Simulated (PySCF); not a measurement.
SiH$_{5}$ (charge −1): geometry relaxation (part 1 of 4)

- system: SiH$_{5}$, charge −1, multiplicity 3, SMILES [H][Si-]([H])([H])([H])[H]
- method: MP2/pc-0, UHF (PySCF 2.14.0)

The atoms were displaced at random from an optimised geometry. Figures and captions count atoms from 1; the log counts them from 0 in places.

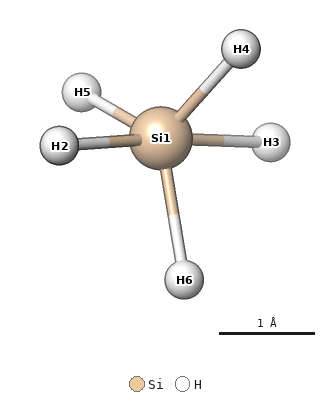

Fig. 1: The starting structure (ball-and-stick view, seen at a tilt; atoms are numbered from 1 in the order of the input).

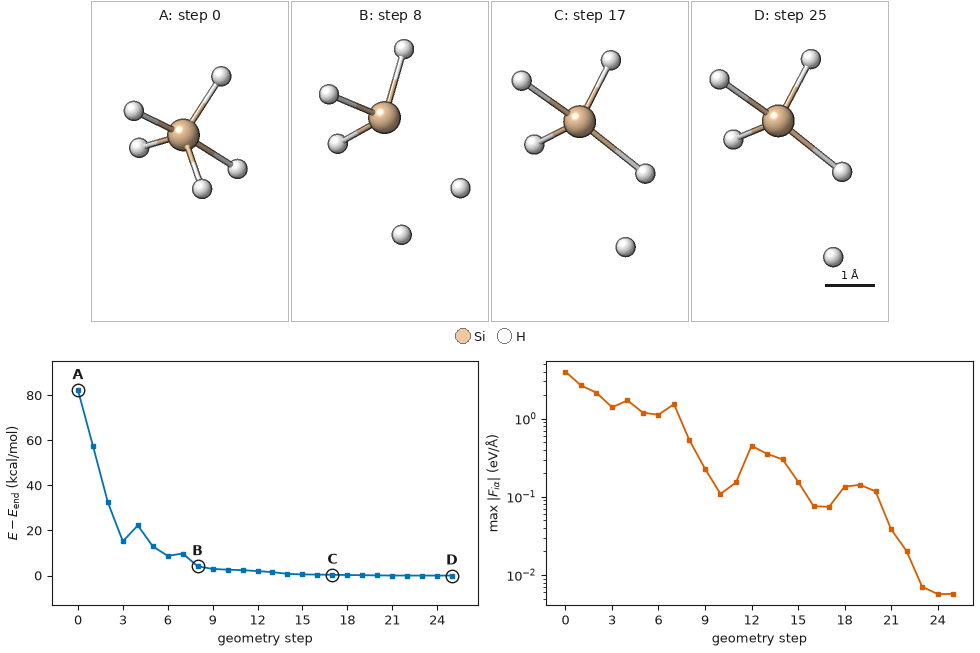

Fig. 2: Frames of the relaxation (ball-and-stick view, seen at a tilt) above the curves, on which the letters mark them (steps are counted from 0).

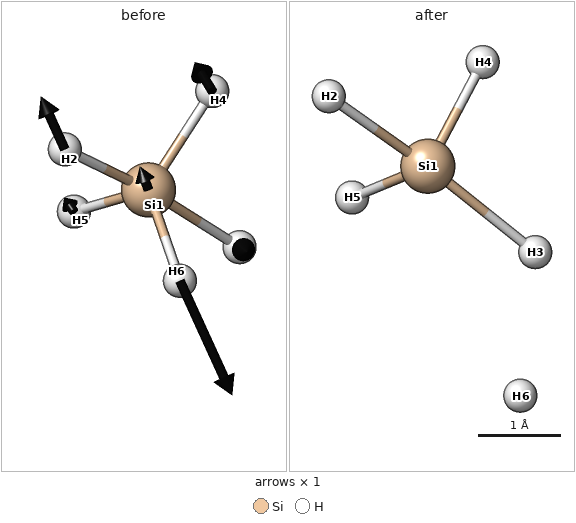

Fig. 3: Before (left) and after (right) the relaxation, at one scale (ball-and-stick view, seen at a tilt). The black arrows give the displacements, at true length. The energy falls by 82.3 kcal/mol in 25 geometry steps. The largest force component goes from 4 to 0.0057 eV/Å. H6 moves most after the best rigid fit: 1.54 Å. Largest moves by element: H 1.54 Å, Si 0.31 Å. Among the contacts that change: Si1–H6 1.512 → 3.164 Å, Si1–H2 1.468 → 1.701 Å, Si1–H5 1.387 → 1.538 Å, Si1–H3 1.660 → 1.775 Å. Bonds break: Si1–H6 (1.51 → 3.16 Å). Among the angles that change: H4–Si1–H5 117.9° → 101.2°, H3–Si1–H5 85.0° → 92.9°, H2–Si1–H3 174.8° → 169.0°. (Atoms are counted from 1 in the order of the input.)

These pictures come from the run below.

Input file (input.py):
```python
from pyscf import gto, scf, mp
from pyscf.geomopt.geometric_solver import kernel as optimise

mol = gto.M(
    atom='''
Si       0.059165       0.004884       0.090177
H       -0.013553      -0.029493       1.556192
H        0.001596      -0.012634      -1.568700
H        1.489783       0.089005      -0.030591
H       -0.671937       1.178386      -0.018046
H       -0.659323      -1.321776      -0.011399
''',
    max_memory=1860,
    basis='pc-0',
    spin=2,
    charge=-1,
    verbose=3,
)

hf = scf.UHF(mol)
hf.kernel()
if not hf.converged:
    hf = hf.newton().run(hf.mo_coeff, hf.mo_occ)
pt = mp.MP2(hf, frozen=5).run()
converged, mol_eq = optimise(pt, maxsteps=50, convergence_set='GAU_LOOSE')
print('converged:', converged)
print(mol_eq.tostring())

hf.reset(mol_eq)
mol = mol_eq
hf.kernel()
if not hf.converged:
    hf = hf.newton().run(hf.mo_coeff, hf.mo_occ)
pt = mp.MP2(hf, frozen=5).run()
etot = pt.e_tot
print('E(%s) = %.9f' % ('MP2', etot))
hf.analyze()
```

Launched with:
```bash
OMP_NUM_THREADS=1 python input.py
```

Output:
```
WARN: HOMO 0.154435103600964 >= LUMO -0.158658819331606

converged SCF energy = -291.320879356076  <S^2> = 2.0235772  2S+1 = 3.0156772
E(UMP2) = -291.389775674044  E_corr = -0.068896317967748
E(SCS-UMP2) = -291.397226360431  E_corr = -0.0763470043544118

#|     Arguments passed to driver run_optimizer():      |#
convergence_set           GAU_LOOSE
customengine              <pyscf.geomopt.geometric_solver.PySCFEngine object>
maxiter                   50
----------------------------------------------------------
Custom engine selected.
Bonds will be generated from interatomic distances less than 1.20 times sum of covalent radii
18 internal coordinates being used (instead of 18 Cartesians)
Internal coordinate system (atoms numbered from 1):
Distance 1-2
Distance 1-3
Distance 1-4
Distance 1-5
Distance 1-6
Angle 3-1-4
Angle 3-1-5
Angle 3-1-6
Angle 4-1-6
Angle 5-1-6
LinearAngleX 2-1-3
LinearAngleY 2-1-3
Out-of-Plane 1-2-4-3
Out-of-Plane 1-2-5-3
Out-of-Plane 1-2-6-3
Out-of-Plane 1-4-5-6
Translation-X 1-6
Translation-Y 1-6
Translation-Z 1-6
Rotation-A 1-6
Rotation-B 1-6
Rotation-C 1-6
<class 'geometric.internal.Distance'> : 5
<class 'geometric.internal.Angle'> : 5
<class 'geometric.internal.LinearAngle'> : 2
<class 'geometric.internal.OutOfPlane'> : 4
<class 'geometric.internal.TranslationX'> : 1
<class 'geometric.internal.TranslationY'> : 1
<class 'geometric.internal.TranslationZ'> : 1
<class 'geometric.internal.RotationA'> : 1
<class 'geometric.internal.RotationB'> : 1
<class 'geometric.internal.RotationC'> : 1
> ===== Optimization Info: ====
> Job type: Energy minimization
> Maximum number of optimization cycles: 50
> Initial / maximum trust radius (Angstrom): 0.100 / 0.300
> Convergence Criteria:
> Will converge when all 5 criteria are reached:
>  |Delta-E| < 1.00e-06
>  RMS-Grad  < 1.70e-03
>  Max-Grad  < 2.50e-03
>  RMS-Disp  < 6.70e-03
>  Max-Disp  < 1.00e-02
> === End Optimization Info ===

Geometry optimization cycle 1
Cartesian coordinates (Angstrom)
 Atom        New coordinates             dX        dY        dZ
  Si   0.059165   0.004884   0.090177    0.000000  0.000000  0.000000
   H  -0.013553  -0.029493   1.556192    0.000000  0.000000  0.000000
   H   0.001596  -0.012634  -1.568700    0.000000  0.000000  0.000000
   H   1.489783   0.089005  -0.030591    0.000000  0.000000  0.000000
   H  -0.671937   1.178386  -0.018046    0.000000  0.000000  0.000000
   H  -0.659323  -1.321776  -0.011399    0.000000  0.000000  0.000000

WARN: Mole.unit (angstrom) is changed to Bohr

converged SCF energy = -291.320879356079  <S^2> = 2.0235775  2S+1 = 3.0156774
E(UMP2_Scanner) = -291.389775690507  E_corr = -0.0688963344282929
E(SCS-UMP2_Scanner) = -291.397226376256  E_corr = -0.076347020176899
--------------- UMP2_Scanner gradients ---------------
         x                y                z
0 Si    -0.0377891432    -0.0119774592    -0.0222162056
1 H    -0.0006036557     0.0013870288    -0.0395602322
2 H     0.0026396353     0.0051569938     0.0402945602
3 H    -0.0447415114    -0.0213310851     0.0031470905
4 H     0.0244304602    -0.0509922296     0.0068311220
5 H     0.0560642148     0.0777567513     0.0115036651
----------------------------------------------
cycle 1: E = -291.389775691  dE = -291.39  norm(grad) = 0.142554
Step    0 : Gradient = 5.820e-02/9.655e-02 (rms/max) Energy = -291.3897756905
Hessian Eigenvalues: 4.99940e-02 5.00000e-02 5.00000e-02 ... 1.83402e-01 1.99007e-01 2.30004e-01

Geometry optimization cycle 2
Cartesian coordinates (Angstrom)
 Atom        New coordinates             dX        dY        dZ
  Si   0.056442  -0.022373   0.109375   -0.002723 -0.027257  0.019198
   H   0.001604  -0.047697   1.620374    0.015157 -0.018204  0.064182
   H  -0.010155  -0.057845  -1.601656   -0.011751 -0.045211 -0.032956
   H   1.520021   0.207637  -0.027252    0.030238  0.118632  0.003339
   H  -0.611802   1.250185  -0.031493    0.060135  0.071799 -0.013447
   H  -0.750378  -1.421535  -0.051715   -0.091055 -0.099759 -0.040316
converged SCF energy = -291.362130223653  <S^2> = 2.0301996  2S+1 = 3.0200659
E(UMP2_Scanner) = -291.429089862858  E_corr = -0.0669596392052406
E(SCS-UMP2_Scanner) = -291.436803343574  E_corr = -0.0746731199211684
--------------- UMP2_Scanner gradients ---------------
         x                y                z
0 Si    -0.0361031010    -0.0102124602    -0.0237830178
1 H     0.0008299732    -0.0003771142    -0.0271750471
2 H     0.0036149989     0.0062786447     0.0343382236
3 H    -0.0309812608    -0.0214144002     0.0014428955
4 H     0.0145285952    -0.0260304842     0.0031354261
5 H     0.0481107945     0.0517558140     0.0120415198
----------------------------------------------
cycle 2: E = -291.429089863  dE = -0.0393142  norm(grad) = 0.106778
Step    1 : Displace = 9.389e-02/1.409e-01 (rms/max) Trust = 1.000e-01 (=) Grad = 4.359e-02/7.168e-02 (rms/max) E (change) = -291.4290898629 (-3.931e-02) Quality = 1.057
Hessian Eigenvalues: 4.99921e-02 5.00000e-02 5.00000e-02 ... 1.92113e-01 2.00091e-01 2.75259e-01

Geometry optimization cycle 3
Cartesian coordinates (Angstrom)
 Atom        New coordinates             dX        dY        dZ
  Si   0.083846  -0.076307   0.145175    0.027405 -0.053934  0.035799
   H   0.027121  -0.041183   1.711464    0.025517  0.006515  0.091090
   H  -0.001829  -0.168473  -1.652475    0.008326 -0.110628 -0.050819
   H   1.551343   0.416731  -0.037412    0.031323  0.209094 -0.010160
   H  -0.525844   1.279673   0.003866    0.085958  0.029488  0.035359
   H  -0.928906  -1.502069  -0.152984   -0.178528 -0.080534 -0.101269
converged SCF energy = -291.404913376887  <S^2> = 2.0437208  2S+1 = 3.029007
E(UMP2_Scanner) = -291.469166355357  E_corr = -0.0642529784704216
E(SCS-UMP2_Scanner) = -291.477117258396  E_corr = -0.0722038815096717
--------------- UMP2_Scanner gradients ---------------
         x                y                z
0 Si    -0.0418330632    -0.0071061483    -0.0237100817
1 H     0.0012571565    -0.0003650953    -0.0136412933
2 H     0.0050614770     0.0064030541     0.0224983043
3 H    -0.0150193370    -0.0137140497    -0.0009874387
4 H     0.0151078907    -0.0055218290     0.0038724507
5 H     0.0354258759     0.0203040682     0.0119680586
----------------------------------------------
cycle 3: E = -291.469166355  dE = -0.0400765  norm(grad) = 0.0749807
Step    2 : Displace = 1.482e-01/2.192e-01 (rms/max) Trust = 1.414e-01 (+) Grad = 3.061e-02/4.861e-02 (rms/max) E (change) = -291.4691663554 (-4.008e-02) Quality = 1.009
Hessian Eigenvalues: 4.99959e-02 5.00000e-02 5.00000e-02 ... 1.94404e-01 2.20691e-01 3.32141e-01

Geometry optimization cycle 4
Cartesian coordinates (Angstrom)
 Atom        New coordinates             dX        dY        dZ
  Si   0.181680  -0.162643   0.203228    0.097834 -0.086335  0.058054
   H   0.125871  -0.054120   1.826481    0.098750 -0.012937  0.115017
   H   0.053640  -0.357980  -1.696332    0.055468 -0.189507 -0.043857
   H   1.558950   0.689822  -0.041346    0.007607  0.273091 -0.003934
   H  -0.505112   1.212124   0.043307    0.020733 -0.067549  0.039441
   H  -1.209298  -1.418831  -0.317705   -0.280392  0.083238 -0.164722
converged SCF energy = -291.434051435226  <S^2> = 2.0552067  2S+1 = 3.0365814
E(UMP2_Scanner) = -291.496696245956  E_corr = -0.0626448107291148
E(SCS-UMP2_Scanner) = -291.504816501698  E_corr = -0.07076506647161
--------------- UMP2_Scanner gradients ---------------
         x                y                z
0 Si    -0.0271997115    -0.0239254819    -0.0177400262
1 H    -0.0002653907     0.0020343972    -0.0000431535
2 H     0.0049876963     0.0053882216     0.0114044248
3 H    -0.0034178908     0.0065118319    -0.0032128896
4 H     0.0137765735     0.0078546507     0.0023281058
5 H     0.0121187231     0.0021363804     0.0072635387
----------------------------------------------
cycle 4: E = -291.496696246  dE = -0.0275299  norm(grad) = 0.0483802
Step    3 : Displace = 2.152e-01/3.227e-01 (rms/max) Trust = 2.000e-01 (+) Grad = 1.975e-02/4.034e-02 (rms/max) E (change) = -291.4966962460 (-2.753e-02) Quality = 0.884
Hessian Eigenvalues: 3.47145e-02 4.99966e-02 5.00000e-02 ... 2.14345e-01 3.08287e-01 5.50510e-01

Geometry optimization cycle 5
Cartesian coordinates (Angstrom)
 Atom        New coordinates             dX        dY        dZ
  Si   0.246566  -0.022965   0.126225    0.064886  0.139678 -0.077003
   H   0.235001   0.103346   1.795030    0.109130  0.157467 -0.031451
   H   0.029769  -0.262286  -1.869598   -0.023871  0.095694 -0.173267
   H   1.886590   0.407574   0.145932    0.327639 -0.282247  0.187278
   H  -0.903438   1.064616   0.132855   -0.398326 -0.147508  0.089548
   H  -1.288756  -1.381914  -0.312810   -0.079458  0.036917  0.004896
converged SCF energy = -291.421872252319  <S^2> = 2.0485848  2S+1 = 3.0322169
E(UMP2_Scanner) = -291.485429075691  E_corr = -0.0635568233713387
E(SCS-UMP2_Scanner) = -291.493868297378  E_corr = -0.0719960450591959
--------------- UMP2_Scanner gradients ---------------
         x                y                z
0 Si    -0.0159292214     0.0005418965    -0.0332571666
1 H     0.0005078755     0.0094893530     0.0072710442
2 H     0.0039655163     0.0045889299    -0.0000835418
3 H     0.0212852835    -0.0142348732     0.0079509731
4 H    -0.0196506089    -0.0066895894     0.0097467849
5 H     0.0098211550     0.0063042831     0.0083719061
----------------------------------------------
cycle 5: E = -291.485429076  dE = 0.0112672  norm(grad) = 0.0546913
Step    4 : Displace = 2.939e-01/4.600e-01 (rms/max) Trust = 2.828e-01 (+) Grad = 2.233e-02/3.688e-02 (rms/max) E (change) = -291.4854290757 (+1.127e-02) Quality = -0.396
Hessian Eigenvalues: 4.99787e-02 5.00000e-02 5.00000e-02 ... 2.13009e-01 3.08592e-01 7.97783e-01

Geometry optimization cycle 6
Cartesian coordinates (Angstrom)
 Atom        New coordinates             dX        dY        dZ
  Si   0.232433  -0.036565   0.159473   -0.014133 -0.013600  0.033248
   H   0.222271  -0.053806   1.804010   -0.012730 -0.157152  0.008980
   H  -0.014908  -0.271340  -1.827957   -0.044677 -0.009055  0.041641
   H   1.783915   0.527093   0.142032   -0.102675  0.119518 -0.003900
   H  -0.740872   1.162613  -0.003171    0.162566  0.097997 -0.136026
   H  -1.277108  -1.419623  -0.256753    0.011648 -0.037709  0.056056
converged SCF energy = -291.437739911678  <S^2> = 2.0429421  2S+1 = 3.0284928
E(UMP2_Scanner) = -291.500256426477  E_corr = -0.0625165147990795
E(SCS-UMP2_Scanner) = -291.508480609624  E_corr = -0.0707406979462033
--------------- UMP2_Scanner gradients ---------------
         x                y                z
0 Si    -0.0221855685    -0.0018985511    -0.0231932720
1 H     0.0043275873     0.0008932080     0.0071249073
2 H     0.0042463049     0.0059157944     0.0053094650
3 H     0.0148920264    -0.0074917387     0.0048835356
4 H    -0.0104059894    -0.0014633304    -0.0018823997
5 H     0.0091256394     0.0040446179     0.0077577638
----------------------------------------------
cycle 6: E = -291.500256426  dE = -0.0148274  norm(grad) = 0.0419616
Step    5 : Displace = 1.380e-01/2.357e-01 (rms/max) Trust = 1.414e-01 (-) Grad = 1.713e-02/3.215e-02 (rms/max) E (change) = -291.5002564265 (-1.483e-02) Quality = 1.450
Hessian Eigenvalues: 4.99897e-02 5.00000e-02 5.00000e-02 ... 2.50592e-01 3.04130e-01 4.38868e-01

Geometry optimization cycle 7
Cartesian coordinates (Angstrom)
 Atom        New coordinates             dX        dY        dZ
  Si   0.243135  -0.078794   0.186838    0.010702 -0.042229  0.027365
   H   0.199776  -0.089030   1.819992   -0.022495 -0.035224  0.015982
   H  -0.013372  -0.352960  -1.803511    0.001536 -0.081619  0.024446
   H   1.700733   0.655479   0.103819   -0.083182  0.128386 -0.038213
   H  -0.622066   1.188916   0.008793    0.118806  0.026303  0.011964
   H  -1.302474  -1.415240  -0.298299   -0.025367  0.004383 -0.041545
converged SCF energy = -291.445023231073  <S^2> = 2.0431017  2S+1 = 3.0285982
E(UMP2_Scanner) = -291.506982320896  E_corr = -0.0619590898236657
E(SCS-UMP2_Scanner) = -291.515133973498  E_corr = -0.0701107424252397
--------------- UMP2_Scanner gradients ---------------
         x                y                z
0 Si    -0.0218417475    -0.0123803521    -0.0182334542
1 H     0.0023571633     0.0003423531     0.0057720661
2 H     0.0046240024     0.0055130184     0.0055014674
3 H     0.0089060710     0.0014572316     0.0014093091
4 H    -0.0010257717     0.0025812053    -0.0016320854
5 H     0.0069802825     0.0024865438     0.0071826969
----------------------------------------------
cycle 7: E = -291.506982321  dE = -0.00672589  norm(grad) = 0.0358348
Step    6 : Displace = 9.438e-02/1.485e-01 (rms/max) Trust = 2.000e-01 (+) Grad = 1.463e-02/3.103e-02 (rms/max) E (change) = -291.5069823209 (-6.726e-03) Quality = 0.957
Hessian Eigenvalues: 4.99771e-02 5.00000e-02 5.00000e-02 ... 2.36685e-01 2.86643e-01 6.08293e-01

Geometry optimization cycle 8
Cartesian coordinates (Angstrom)
 Atom        New coordinates             dX        dY        dZ
  Si   0.302191  -0.141381   0.266645    0.059056 -0.062586  0.079807
   H   0.235129  -0.152273   1.884671    0.035353 -0.063243  0.064679
   H  -0.017695  -0.554904  -1.759335   -0.004323 -0.201944  0.044175
   H   1.569208   0.899196   0.076208   -0.131525  0.243717 -0.027611
   H  -0.469013   1.180086   0.007562    0.153053 -0.008830 -0.001231
   H  -1.414089  -1.322353  -0.458118   -0.111615  0.092887 -0.159819
converged SCF energy = -291.443157957569  <S^2> = 2.0413588  2S+1 = 3.027447
E(UMP2_Scanner) = -291.505304717923  E_corr = -0.0621467603536284
E(SCS-UMP2_Scanner) = -291.513538679314  E_corr = -0.0703807217452317
--------------- UMP2_Scanner gradients ---------------
         x                y                z
0 Si    -0.0152178113    -0.0297967368    -0.0015686262
1 H     0.0004779971    -0.0020920847     0.0050076289
2 H     0.0024746741     0.0034065968     0.0028842449
3 H    -0.0026947229     0.0186867825    -0.0041049974
4 H     0.0140288560     0.0081374917    -0.0056970059
5 H     0.0009310070     0.0016579505     0.0034787556
----------------------------------------------
cycle 8: E = -291.505304718  dE = 0.0016776  norm(grad) = 0.0431524
Step    7 : Displace = 1.881e-01/2.769e-01 (rms/max) Trust = 2.828e-01 (+) Grad = 1.762e-02/3.349e-02 (rms/max) E (change) = -291.5053047179 (+1.678e-03) Quality = 3.050
Failed inverse iteration - checking coordinate system
Creating artificial bond to isolated atom: 3-6
Creating artificial bond to isolated atom: 6-3
Internal coordinate system may have changed
-- Added: --
Distance 3-6
Angle 2-1-4
Angle 2-1-5
Angle 4-1-5
Translation-X 1-2,4-5
Translation-X 3,6
Translation-Y 1-2,4-5
Translation-Y 3,6
Translation-Z 1-2,4-5
Translation-Z 3,6
Rotation-A 1-2,4-5
Rotation-A 3,6
Rotation-B 1-2,4-5
Rotation-B 3,6
Rotation-C 1-2,4-5
Rotation-C 3,6
-- Deleted: --
Distance 1-3
Distance 1-6
Angle 3-1-4
Angle 3-1-5
Angle 3-1-6
Angle 4-1-6
Angle 5-1-6
LinearAngleX 2-1-3
LinearAngleY 2-1-3
Out-of-Plane 1-2-4-3
Out-of-Plane 1-2-5-3
Out-of-Plane 1-2-6-3
Out-of-Plane 1-4-5-6
Translation-X 1-6
Translation-Y 1-6
Translation-Z 1-6
Rotation-A 1-6
Rotation-B 1-6
Rotation-C 1-6
Refreshing coordinate system and resetting rotations
Updating Hessian using 2 steps from history
Hessian Eigenvalues: 2.94025e-02 4.76564e-02 5.00000e-02 ... 1.88851e-01 2.28706e-01 2.73053e-01
```

Timing: the PySCF run behind this (6 atoms in its input) took 9.9 s of wall time on one thread of Intel Xeon Platinum 8488C (Sapphire Rapids). The host was shared with other jobs, which can slow a run.
